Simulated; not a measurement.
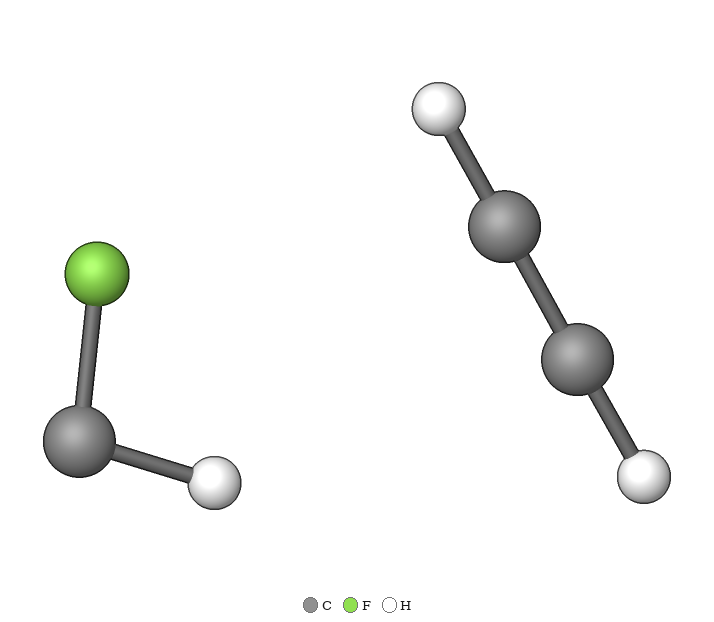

The geometry was computed by an optimisation with PBE0-D4/def2-TZVP. No frequency run is at hand to confirm it as a minimum. Method: RKS PBE0-D4/def2-TZVPP.

> Estimate the HOMO–LUMO gap.

4.46 eV.

> Estimate the dispersion correction.

−6.0 kJ/mol.

> Estimate the HOMO energy (Kohn–Sham orbital).

−7.08 eV.

The PBE0-D4/def2-TZVPP run behind this (7 atoms in its input) took 1.4 s on 2 threads of Arm Neoverse V2. The host was shared, and the program was a development build.
